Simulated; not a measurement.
# 1T-PtSe₂ 3 layers: how its atoms lie

1T-PtSe₂ 3 layers; a = 3.748 Å in the plane. Cell and atoms were relaxed with PBE with D3(BJ) dispersion.

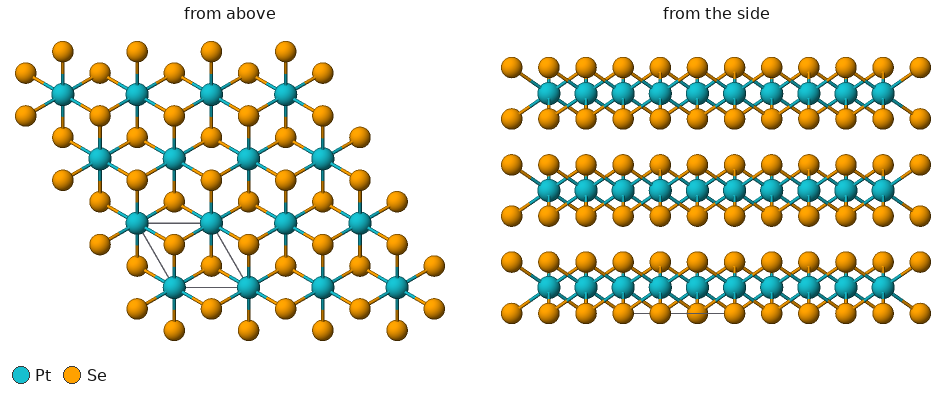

Three layers lie on one another. The gap between them, from the highest nuclei of one to the lowest of the next, measures 2.32 Å, and no bonds cross it. The closest atoms on its two sides are 3.17 Å apart. Around each Pt lie six Se, at the corners of a distorted octahedron, 2.51–2.53 Å away. Seen from above, the upper and lower neighbours of Pt show at different places, turned by about 60°, which tells the octahedron from a prism.

Measured cost: 3 min on 4 threads of Arm Neoverse V1, shared host (cell relaxation, PBE-D3(BJ), PtSe2, 9 atoms, k-mesh 12×12×1, cutoff 420 eV).
